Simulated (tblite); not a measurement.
# C6H13AlO: geometry relaxation (part 1 of 2)

- system: C6H13AlO
- method: GFN2-xTB geometry optimisation, gas phase (tblite 0.8.0)

It belongs to a series of runs on one base structure; here: H on Al replaced by OC2H5.

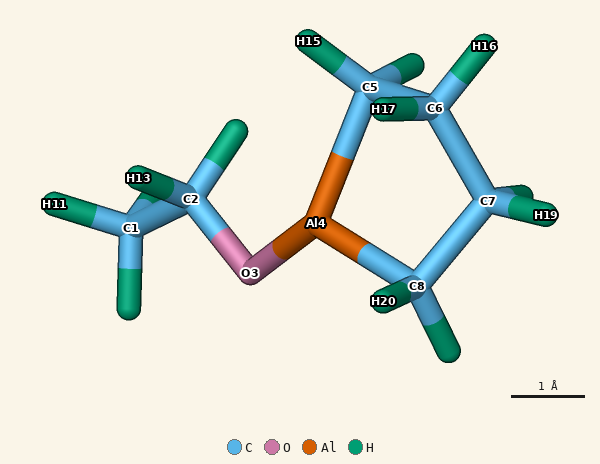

*The structure as given in the input (stick view, seen at a tilt; atoms are numbered from 1 in the order of the input). Sticks mark near contacts.*

Key numbers

| quantity | value |
| --- | --- |
| outcome | converged |
| total energy | −670.6119 eV |
| hardware | 1 CPU thread, shared host |
| wall time | 1.8 s |
| peak memory | 0.18 GiB |

Input
```
{"job": {"kind": "relax", "xc": "GFN2-xTB", "basis": "xTB"}, "charge": 0, "multiplicity": 1}
C      3.854800     0.310500     0.036600
C      2.387600     0.028100     0.321100
O      1.552800     1.065300    -0.056400
Al    -0.151300     0.529300     0.370400
C     -0.919100    -1.320600     0.186400
C     -2.395400    -0.926600     0.348000
C     -2.651500     0.274600    -0.482200
C     -1.886100     1.469600     0.072500
H      3.997100     1.395100    -0.113900
H      4.239500    -0.304100    -0.790500
H      4.429900     0.049800     0.960600
H      2.064000    -0.936600    -0.165700
H      2.287400    -0.130100     1.439800
H     -0.701300    -1.752200    -0.816200
H     -0.537800    -1.885700     1.024000
H     -3.043100    -1.776200     0.072500
H     -2.523400    -0.777700     1.443500
H     -2.241700     0.085200    -1.507400
H     -3.723500     0.525700    -0.564400
H     -2.259300     1.815700     1.051300
H     -1.788500     2.277700    -0.675700
```

The first line tells a small driver script what to run in tblite; the rest is the geometry in Å.

Run as:
```bash
OMP_NUM_THREADS=1 python <driver script> task.json out
```

Log
```
step      E/eV     max force
  0    -669.05970    2.427
  1    -669.38407    1.774
  2    -669.58242    1.138
  3    -669.65713    1.074
  4    -669.75241    0.703
  5    -669.78145    0.573
  6    -669.83465    0.357
  7    -669.84912    0.309
  8    -669.86349    0.260
  9    -669.87421    0.277
 10    -669.88705    0.258
 11    -669.90030    0.264
 12    -669.91673    0.314
 13    -669.93400    0.291
 14    -669.94960    0.248
 15    -669.96329    0.290
 16    -669.97972    0.334
 17    -670.00087    0.365
 18    -670.02262    0.329
 19    -670.04134    0.286
 20    -670.05749    0.336
 21    -670.07416    0.282
 22    -670.09111    0.262
 23    -670.10449    0.215
 24    -670.11507    0.243
 25    -670.12625    0.300
 26    -670.13820    0.351
 27    -670.15226    0.286
 28    -670.16663    0.271
 29    -670.18164    0.238
 30    -670.19352    0.271
 31    -670.21460    0.368
 32    -670.23559    0.477
 33    -670.25905    0.518
 34    -670.28546    0.472
 35    -670.30071    0.558
 36    -670.34224    0.428
 37    -670.36817    0.296
 38    -670.40614    0.361
 39    -670.42240    0.352
 40    -670.45081    0.322
 41    -670.46606    0.197
 42    -670.47432    0.206
 43    -670.47946    0.227
 44    -670.48447    0.205
 45    -670.49202    0.164
 46    -670.49629    0.226
 47    -670.50445    0.223
 48    -670.51118    0.186
 49    -670.51846    0.194
 50    -670.52526    0.224
 51    -670.53193    0.251
 52    -670.53681    0.169
 53    -670.54035    0.123
 54    -670.54366    0.120
 55    -670.54723    0.205
 56    -670.55084    0.176
 57    -670.55399    0.112
 58    -670.55670    0.113
 59    -670.55952    0.148
 60    -670.56263    0.168
 61    -670.56570    0.150
 62    -670.56846    0.116
 63    -670.57126    0.146
 64    -670.57435    0.157
 65    -670.57831    0.147
 66    -670.58210    0.157
 67    -670.58520    0.111
 68    -670.58729    0.115
 69    -670.58879    0.100
 70    -670.59008    0.083
 71    -670.59147    0.078
 72    -670.59272    0.110
 73    -670.59356    0.102
 74    -670.59467    0.066
 75    -670.59599    0.096
 76    -670.59738    0.081
 77    -670.59837    0.063
 78    -670.59903    0.061
 79    -670.59968    0.057
 80    -670.60036    0.066
 81    -670.60097    0.058
 82    -670.60146    0.052
 83    -670.60201    0.051
 84    -670.60273    0.062
 85    -670.60365    0.071
 86    -670.60444    0.068
 87    -670.60509    0.069
 88    -670.60575    0.057
 89    -670.60649    0.061
 90    -670.60708    0.050
 91    -670.60744    0.042
 92    -670.60770    0.036
 93    -670.60799    0.037
 94    -670.60838    0.037
 95    -670.60875    0.033
 96    -670.60900    0.032
 97    -670.60921    0.029
 98    -670.60939    0.025
 99    -670.60955    0.023
100    -670.60969    0.025
101    -670.60983    0.028
102    -670.60997    0.026
103    -670.61012    0.031
104    -670.61028    0.034
105    -670.61046    0.032
106    -670.61068    0.033
107    -670.61089    0.031
108    -670.61104    0.035
109    -670.61118    0.032
110    -670.61134    0.029
111    -670.61153    0.031
112    -670.61167    0.019
113    -670.61175    0.016
114    -670.61181    0.014
115    -670.61185    0.015
116    -670.61189    0.011
117    -670.61191    0.007
```

Trajectory as extended XYZ (Å, eV, eV/Å), 23 of the 118 frames kept, from step=0 to step=117
```
21
Properties=species:S:1:pos:R:3:forces:R:3 step=0 energy=-669.05970
C     3.8548    0.3105    0.0366    0.8190   0.0170   0.7460
C     2.3876    0.0281    0.3211    0.1460  -1.1760   0.8580
O     1.5528    1.0653   -0.0564   -2.3800  -0.1140   0.4590
Al   -0.1513    0.5293    0.3704    1.5860   0.9040  -1.5740
C    -0.9191   -1.3206    0.1864    0.5510   0.7710  -0.3270
C    -2.3954   -0.9266    0.3480    0.5790  -1.8600   1.0580
C    -2.6515    0.2746   -0.4822   -0.3210   1.2750  -0.9670
C    -1.8861    1.4696    0.0725    0.8930   0.4630   0.2780
H     3.9971    1.3951   -0.1139   -0.0600  -0.6380  -0.2550
H     4.2395   -0.3041   -0.7905   -0.1400   0.5920   0.2280
H     4.4299    0.0498    0.9606   -0.2230   0.1270  -0.8460
H     2.0640   -0.9366   -0.1657    0.3030   0.4830   0.3220
H     2.2874   -0.1301    1.4398    0.0000  -0.1000  -0.6560
H    -0.7013   -1.7522   -0.8162   -0.1620  -0.2170   0.8530
H    -0.5378   -1.8857    1.0240   -0.1410  -1.0330  -0.1090
H    -3.0431   -1.7762    0.0725    0.0250   0.2560  -0.0390
H    -2.5234   -0.7777    1.4435   -0.3310   0.3490  -0.6260
H    -2.2417    0.0852   -1.5074   -0.5320   0.0380   0.6160
H    -3.7235    0.5257   -0.5644    0.2290  -0.2510  -0.0130
H    -2.2593    1.8157    1.0513   -0.4440   0.2250  -0.6170
H    -1.7885    2.2777   -0.6757   -0.3960  -0.1110   0.6150
21
Properties=species:S:1:pos:R:3:forces:R:3 step=5 energy=-669.78145
C     3.8547    0.3121    0.0634    0.2630   0.0640   0.0390
C     2.3963   -0.0013    0.3591    0.0600  -0.2600   0.2300
O     1.4776    1.0134    0.0019    0.1000   0.1830  -0.0540
Al   -0.1249    0.5827    0.1972    0.1010  -0.2060  -0.1860
C    -0.8553   -1.2777    0.2158   -0.2650  -0.3200  -0.0370
C    -2.3536   -0.9531    0.3578   -0.0030  -0.0460   0.1740
C    -2.6342    0.2995   -0.4676   -0.0900   0.1260  -0.2710
C    -1.8359    1.4909    0.0887   -0.4870   0.2520  -0.1650
H     3.9924    1.3653   -0.1429   -0.0680   0.1830   0.0190
H     4.2305   -0.2489   -0.7842   -0.0490  -0.0200  -0.1430
H     4.4553    0.0483    0.9329    0.0480   0.0570  -0.0910
H     2.0967   -0.9254   -0.1428    0.0980  -0.2020   0.0250
H     2.2841   -0.1601    1.4329    0.0510  -0.1740   0.2070
H    -0.7097   -1.7903   -0.7437    0.0570  -0.0820  -0.0080
H    -0.5516   -1.9888    0.9841    0.0470  -0.1360   0.0690
H    -3.0288   -1.7728    0.0604    0.3370   0.1260  -0.0590
H    -2.5639   -0.7414    1.4081   -0.0630   0.0620   0.0310
H    -2.2874    0.0906   -1.4846    0.0200   0.0300  -0.0820
H    -3.7083    0.5120   -0.5514    0.1040  -0.0070   0.2540
H    -2.3097    1.8525    0.9975   -0.0800   0.1300   0.1340
H    -1.8333    2.3092   -0.6285   -0.1820   0.2430  -0.0880
21
Properties=species:S:1:pos:R:3:forces:R:3 step=11 energy=-669.90030
C     3.8718    0.3244    0.0634    0.0280   0.0140   0.0310
C     2.4308   -0.0431    0.4036   -0.0250  -0.0800   0.0420
O     1.4961    0.9605    0.0300   -0.0240  -0.1040   0.0830
Al   -0.1322    0.5694    0.1251   -0.1220   0.0340   0.0290
C    -0.8526   -1.3162    0.2176   -0.0530   0.1300  -0.0180
C    -2.3371   -0.9333    0.3628    0.0000   0.0230  -0.1110
C    -2.6410    0.3241   -0.4819    0.0200  -0.0980   0.0890
C    -1.8647    1.5502    0.0520   -0.1770  -0.0880  -0.0900
H     3.9562    1.3900   -0.1253   -0.0530   0.0340  -0.0100
H     4.2105   -0.2201   -0.8136    0.0260   0.1040  -0.0400
H     4.5154    0.0726    0.9010    0.0940  -0.0090  -0.0290
H     2.1524   -0.9745   -0.0992    0.0760  -0.1430   0.0240
H     2.3170   -0.2202    1.4781    0.1320   0.0330   0.0650
H    -0.7206   -1.8458   -0.7425   -0.0500   0.0130   0.1740
H    -0.5550   -2.0322    0.9980   -0.0520   0.1870  -0.1420
H    -2.9728   -1.7620    0.0319   -0.0880   0.0980   0.0540
H    -2.5826   -0.7133    1.4104    0.1100  -0.0650  -0.1920
H    -2.3057    0.1115   -1.5098   -0.1990   0.0820   0.1530
H    -3.7270    0.4984   -0.4870    0.2130   0.0120  -0.0700
H    -2.3317    1.8842    0.9892    0.1730  -0.0360  -0.1180
H    -1.9363    2.3925   -0.6498   -0.0320  -0.1430   0.0770
21
Properties=species:S:1:pos:R:3:forces:R:3 step=16 energy=-669.97972
C     3.8908    0.3439    0.0638   -0.0790   0.0090  -0.0590
C     2.4858   -0.1191    0.4604    0.1130   0.0390   0.0390
O     1.4887    0.8271    0.0987    0.1150  -0.1390   0.1390
Al   -0.1601    0.5839    0.1096    0.1090   0.0060  -0.2210
C    -0.8686   -1.2965    0.1841    0.0550  -0.0130  -0.0120
C    -2.3351   -0.9198    0.3302   -0.1850   0.0340   0.0270
C    -2.6632    0.3348   -0.4833   -0.1210   0.0260  -0.0790
C    -1.8949    1.5711   -0.0093    0.1840   0.0310   0.2070
H     3.8848    1.4213   -0.0863    0.0130  -0.0300   0.0080
H     4.1998   -0.1417   -0.8583    0.0360   0.1250  -0.0310
H     4.6151    0.1057    0.8406   -0.0710  -0.0160  -0.0410
H     2.2516   -1.0789   -0.0206    0.0730   0.0700   0.1200
H     2.4250   -0.2649    1.5441    0.0820  -0.0050   0.0000
H    -0.7538   -1.8994   -0.7208    0.1060   0.0270  -0.1640
H    -0.5733   -1.9644    0.9973    0.0810   0.0410   0.0880
H    -2.9858   -1.7319    0.0128   -0.1960  -0.1360  -0.0380
H    -2.5471   -0.7112    1.3753   -0.1010   0.0550   0.2070
H    -2.3894    0.1554   -1.5208   -0.0040  -0.1540  -0.2360
H    -3.7361    0.4946   -0.4478   -0.3120   0.1200   0.0000
H    -2.2754    1.8904    0.9651   -0.0510  -0.0040   0.1170
H    -2.0678    2.4166   -0.6804    0.1520  -0.0850  -0.0700
21
Properties=species:S:1:pos:R:3:forces:R:3 step=21 energy=-670.07416
C     3.9082    0.3740    0.0482    0.1190   0.0850   0.0000
C     2.5834   -0.1958    0.5410    0.0120   0.0140   0.0150
O     1.4965    0.6436    0.2218   -0.1330   0.0570  -0.0920
Al   -0.1490    0.5886    0.0178    0.0030  -0.1840   0.0580
C    -0.9098   -1.2734    0.1327   -0.2250  -0.0460  -0.0360
C    -2.3913   -0.9121    0.3031    0.0390  -0.0670   0.0320
C    -2.7336    0.3520   -0.5037    0.0120  -0.0210   0.0470
C    -1.9026    1.5701   -0.0360   -0.1590  -0.1500  -0.1780
H     3.8136    1.4526   -0.0375    0.0630   0.0790   0.1000
H     4.1982   -0.0082   -0.9265   -0.1320  -0.0630  -0.0360
H     4.6975    0.1353    0.7563    0.0390   0.0450  -0.0330
H     2.3943   -1.1821    0.1085    0.0970  -0.0580   0.0080
H     2.5925   -0.3088    1.6283    0.1300   0.0330   0.0740
H    -0.7559   -1.9304   -0.7320   -0.1070   0.0360   0.0330
H    -0.5656   -1.8466    1.0035   -0.0070   0.0230  -0.1310
H    -3.0688   -1.7236    0.0007    0.1420   0.0890   0.1010
H    -2.5487   -0.7002    1.3678   -0.1840  -0.0180  -0.1710
H    -2.5086    0.1558   -1.5661   -0.0630   0.0280   0.2730
H    -3.8127    0.5445   -0.4228    0.1720   0.0510   0.0050
H    -2.2223    1.8874    0.9676   -0.0410  -0.0570  -0.1470
H    -2.1243    2.3939   -0.7185    0.2240   0.1210   0.0770
21
Properties=species:S:1:pos:R:3:forces:R:3 step=27 energy=-670.15226
C     3.9243    0.4224    0.0406   -0.0400  -0.0180  -0.0140
C     2.6568   -0.2255    0.5972    0.0210   0.1470  -0.0150
O     1.4898    0.5087    0.2707    0.1220  -0.2160   0.0630
Al   -0.1454    0.5303   -0.0090    0.0300   0.1390   0.0570
C    -0.9836   -1.2731    0.0924    0.2000  -0.0760   0.0620
C    -2.4447   -0.9107    0.3005   -0.0620   0.1170  -0.1070
C    -2.7789    0.3566   -0.5088    0.0580   0.0680   0.0260
C    -1.8999    1.5411   -0.0801    0.2050   0.1470   0.0900
H     3.8126    1.5049    0.0327   -0.0180  -0.0430  -0.0350
H     4.1267    0.0688   -0.9676   -0.0170   0.1440  -0.0170
H     4.7681    0.1722    0.6773    0.0610  -0.0430  -0.0500
H     2.5432   -1.2446    0.1996    0.0780   0.1580   0.1330
H     2.7458   -0.2899    1.6904   -0.1660   0.0620  -0.0860
H    -0.8289   -1.9502   -0.7473   -0.2100  -0.0940  -0.1000
H    -0.5689   -1.7888    0.9579   -0.0720  -0.2350   0.1460
H    -3.1041   -1.7261    0.0088   -0.1790  -0.0680  -0.0920
H    -2.6352   -0.6951    1.3528    0.0660  -0.0050   0.0590
H    -2.5997    0.1388   -1.5628   -0.0250  -0.0180  -0.0910
H    -3.8352    0.6025   -0.3854   -0.0800  -0.0120  -0.0110
H    -2.2120    1.8600    0.9223    0.0240   0.0300   0.0050
H    -2.0397    2.4148   -0.7280    0.0040  -0.1840  -0.0240
21
Properties=species:S:1:pos:R:3:forces:R:3 step=32 energy=-670.23559
C     3.9397    0.4850    0.0338   -0.0620   0.0620  -0.0720
C     2.7534   -0.2326    0.6641    0.0180  -0.1330   0.0830
O     1.4970    0.2944    0.3247   -0.0050   0.2510  -0.1110
Al   -0.1159    0.4833    0.0081   -0.1680  -0.4440  -0.0440
C    -1.0412   -1.3145    0.0736   -0.1050  -0.0420  -0.0160
C    -2.4963   -0.8974    0.2804    0.0450  -0.1200   0.1090
C    -2.7939    0.3835   -0.5208   -0.0420  -0.0470   0.0400
C    -1.8529    1.5340   -0.1066    0.0050  -0.1050   0.0070
H     3.8103    1.5594    0.1027    0.0020   0.1210   0.0650
H     4.0176    0.2163   -1.0149    0.0350   0.0420  -0.0900
H     4.8617    0.2038    0.5433   -0.1270  -0.0030  -0.0650
H     2.7607   -1.2761    0.3396    0.0660  -0.1200   0.0530
H     2.8436   -0.2186    1.7532    0.0260   0.0880   0.1170
H    -1.0134   -2.0092   -0.7683    0.2380   0.0480  -0.0120
H    -0.6330   -1.8550    0.9353   -0.2120  -0.1190  -0.0560
H    -3.1748   -1.7056   -0.0247   -0.0250   0.2020  -0.0130
H    -2.6929   -0.6962    1.3367    0.0710   0.0420   0.0040
H    -2.7060    0.1402   -1.5858    0.1520   0.1490   0.0850
H    -3.8371    0.6592   -0.3366    0.0100   0.0880  -0.0570
H    -2.1817    1.8656    0.8850    0.0970   0.1040   0.0300
H    -1.9538    2.3973   -0.7686   -0.0190  -0.0680  -0.0580
21
Properties=species:S:1:pos:R:3:forces:R:3 step=37 energy=-670.36817
C     3.9258    0.5660    0.0012    0.0120   0.0330   0.0960
C     2.8120   -0.1897    0.7101   -0.1410   0.1160  -0.0650
O     1.5273    0.2082    0.2984   -0.2100  -0.1100   0.0250
Al   -0.1119    0.2831    0.0610   -0.0330   0.2200  -0.0720
C    -1.1335   -1.4270    0.0827   -0.1010  -0.0890  -0.0600
C    -2.5510   -0.9038    0.2876   -0.1890   0.1040  -0.0390
C    -2.7830    0.3985   -0.5001    0.1110   0.0790   0.0080
C    -1.7727    1.4766   -0.0831    0.1840   0.0120   0.0120
H     3.8558    1.6362    0.1668   -0.0660   0.0590  -0.0030
H     3.9083    0.3662   -1.0680   -0.0940   0.0420   0.0270
H     4.8632    0.2048    0.4049    0.2410   0.0420   0.0000
H     2.9587   -1.2517    0.4837   -0.2080  -0.0520   0.0960
H     2.8521   -0.0521    1.7996    0.2240   0.0280  -0.1270
H    -1.1463   -2.0322   -0.8228    0.2460  -0.1610  -0.0380
H    -0.8006   -2.0680    0.9057   -0.2100  -0.1240  -0.1000
H    -3.2878   -1.6280   -0.0576   -0.1470  -0.1640   0.1190
H    -2.7308   -0.6973    1.3415   -0.0170  -0.0060   0.1100
H    -2.7074    0.1734   -1.5665    0.2140   0.0090  -0.0350
H    -3.8058    0.7534   -0.3409   -0.0190  -0.0490   0.1110
H    -2.1225    1.9107    0.8651    0.2040   0.0020  -0.1080
H    -1.7590    2.2898   -0.8149   -0.0040   0.0090   0.0440
21
Properties=species:S:1:pos:R:3:forces:R:3 step=43 energy=-670.47946
C     3.9143    0.6444   -0.0210   -0.1360   0.0050   0.0080
C     2.8467   -0.1357    0.7385   -0.0600   0.0260   0.0600
O     1.5269    0.0887    0.3072   -0.0670   0.0950   0.1080
Al   -0.1180    0.1217    0.1084   -0.0050  -0.1090  -0.0140
C    -1.2548   -1.5506    0.0729    0.1750   0.0590  -0.0370
C    -2.6286   -0.9154    0.2822    0.0220   0.0670  -0.0210
C    -2.7451    0.4165   -0.4805    0.0710   0.0560  -0.0170
C    -1.6640    1.4275   -0.0742    0.2250  -0.0110   0.0240
H     3.8777    1.7015    0.2265   -0.0490   0.0320  -0.0230
H     3.7744    0.5304   -1.0897   -0.0100  -0.0230  -0.1240
H     4.8884    0.2481    0.2556    0.0080   0.0620  -0.0250
H     3.0545   -1.2043    0.6445   -0.0020  -0.1020  -0.0400
H     2.9073    0.1289    1.7977    0.0010  -0.0100   0.1100
H    -1.2154   -2.0924   -0.8770   -0.1100   0.0140  -0.0620
H    -1.0525   -2.3016    0.8385   -0.0130  -0.0080   0.0660
H    -3.4403   -1.5751   -0.0346   -0.0190  -0.0460  -0.0220
H    -2.7645   -0.7101    1.3456   -0.0170   0.0230   0.0540
H    -2.6394    0.2128   -1.5473   -0.0210  -0.0970  -0.0690
H    -3.7424    0.8327   -0.3200   -0.0590   0.0050  -0.0030
H    -1.9701    1.9593    0.8343    0.0740  -0.0670  -0.0140
H    -1.5639    2.1896   -0.8533   -0.0090   0.0300   0.0400
21
Properties=species:S:1:pos:R:3:forces:R:3 step=48 energy=-670.51118
C     3.8754    0.6714   -0.0393    0.0270   0.0400   0.0320
C     2.8512   -0.1253    0.7737    0.0760   0.0360  -0.0120
O     1.5186    0.0724    0.3823    0.0310   0.0240   0.0020
Al   -0.1089    0.0425    0.1175   -0.0120   0.0490   0.0020
C    -1.2828   -1.5862    0.0586   -0.0900  -0.0390   0.0250
C    -2.6399   -0.9046    0.2776    0.0300  -0.0990   0.0750
C    -2.7143    0.4265   -0.4876   -0.0330  -0.0460   0.0080
C    -1.5870    1.3981   -0.0867   -0.1170   0.0330  -0.0600
H     3.8491    1.7249    0.2301   -0.1500   0.0210  -0.0800
H     3.7135    0.5767   -1.1127   -0.1310  -0.0560   0.1200
H     4.8758    0.3047    0.1870   -0.0610  -0.0550   0.0160
H     3.0694   -1.1979    0.6852    0.0330   0.0930   0.0230
H     2.9360    0.1690    1.8290    0.0570  -0.1050  -0.0560
H    -1.2874   -2.1040   -0.9083   -0.0180  -0.0160   0.0640
H    -1.1354   -2.3553    0.8216    0.0660  -0.0310  -0.0640
H    -3.4675   -1.5573   -0.0257    0.0350   0.0850  -0.0950
H    -2.7811   -0.7071    1.3437    0.0860   0.0840   0.0200
H    -2.6325    0.1916   -1.5536    0.0180   0.0750   0.0210
H    -3.7043    0.8626   -0.3159    0.0610   0.0820  -0.0550
H    -1.8680    1.9363    0.8267    0.0350  -0.1210   0.0390
H    -1.4889    2.1778   -0.8488    0.0590  -0.0530  -0.0260
21
Properties=species:S:1:pos:R:3:forces:R:3 step=53 energy=-670.54035
C     3.8312    0.7126   -0.0502   -0.0730  -0.0130  -0.0020
C     2.8629   -0.0984    0.8080   -0.0160  -0.0240   0.0230
O     1.5157    0.0678    0.4558    0.0050  -0.0720  -0.0300
Al   -0.0994   -0.0388    0.1358    0.0840  -0.0260  -0.0030
C    -1.3274   -1.6347    0.0525    0.0090   0.0260  -0.0040
C    -2.6519   -0.8990    0.2865   -0.0040   0.0980  -0.0690
C    -2.6819    0.4299   -0.4923    0.0170   0.0470  -0.0290
C    -1.5186    1.3563   -0.1051    0.0370  -0.0530   0.0470
H     3.7765    1.7679    0.2054   -0.0050  -0.0040  -0.0170
H     3.5990    0.6045   -1.1066   -0.0690  -0.0700  -0.0030
H     4.8431    0.3486    0.1205   -0.0400   0.0950   0.0230
H     3.1041   -1.1632    0.7294    0.0420  -0.0380  -0.0620
H     2.9813    0.1930    1.8564    0.0150   0.0290   0.0690
H    -1.3773   -2.1220   -0.9266    0.0740  -0.0360  -0.0170
H    -1.2059   -2.4367    0.7842    0.0260  -0.0150   0.0130
H    -3.4981   -1.5122   -0.0420   -0.0270   0.0390   0.1140
H    -2.7730   -0.6808    1.3525   -0.0060  -0.0200  -0.0600
H    -2.6149    0.1878   -1.5566    0.0390   0.0300  -0.0090
H    -3.6458    0.9223   -0.3311   -0.0110  -0.0110   0.0200
H    -1.7517    1.8735    0.8314   -0.0630   0.0280   0.0140
H    -1.3768    2.1389   -0.8536   -0.0350  -0.0120  -0.0180
```

Hardware: one thread of Arm Neoverse N1. The machine was shared with other jobs.
